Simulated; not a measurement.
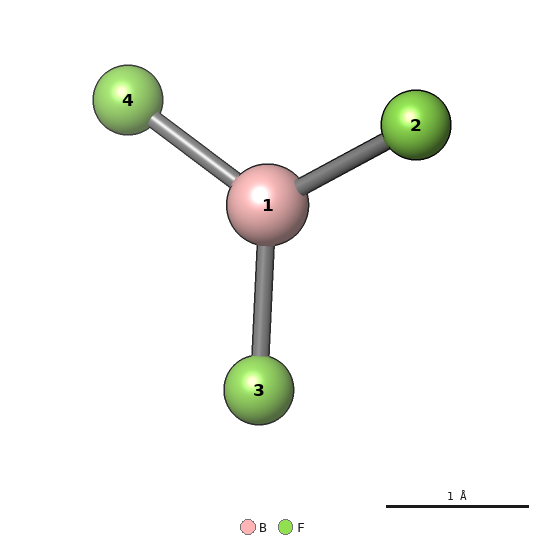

Orthographic view. Atoms fade into the background with distance from the viewer. The geometry was computed by an optimisation with PBE0-D4/def2-TZVP.

Give the geometry as a Z-matrix, atoms in numerical order, with these reference atoms: 2 to 1; 3 to 1, 2; 4 to 1, 2, 3.

```
B  
F    1   1.311
F    1   1.311   2   120.0
F    1   1.311   2   120.0   3   180.0
```

Run time: the PBE0-D4/def2-TZVP relaxation behind this (4 atoms in its input) needed 3.3 s of wall time on 4 threads of Arm Neoverse V1. The host was shared, and the program was a development build.
